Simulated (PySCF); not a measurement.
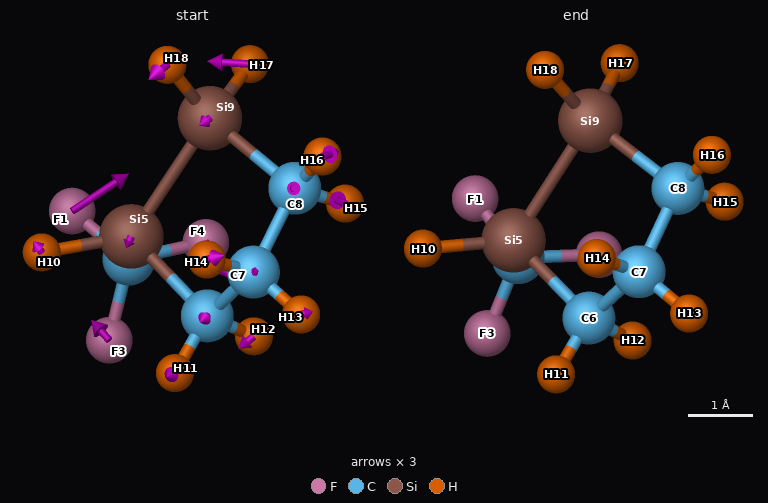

The structure of C4H9F3Si2 before (left) and after (right) a relaxation, at one scale. The purple arrows give the displacements, 3 times their true length.

A ball-and-stick model, seen from a free direction.

The start comes from GFN2-xTB. Its atoms were then displaced at random by about 0.01 Å.

Computed with PySCF, PBE0-D3(BJ)/def2-SVP geometry optimisation, gas phase. 

What changed between the two?

The largest move after the best rigid fit is that of an F atom, 0.36 Å. Largest moves by element: F 0.36 Å, H 0.23 Å, C 0.09 Å, Si 0.08 Å. Near-neighbour distances that change, for instance: H–Si 1.452 → 1.496 Å, C–Si 1.942 → 1.906 Å, C–H 1.073 → 1.103 Å, C–F 1.365 → 1.348 Å. Among the angles between lasting bonds that change: Si–Si–H 125.2° → 119.4°, C–Si–H 101.2° → 106.7°, H–C–H 110.0° → 105.6°. The energy falls by 4.27 kcal/mol in 13 geometry steps. The run took 8 min on 1 thread of Intel(R) Xeon(R) Processor @ 2.50GHz, on a shared host.
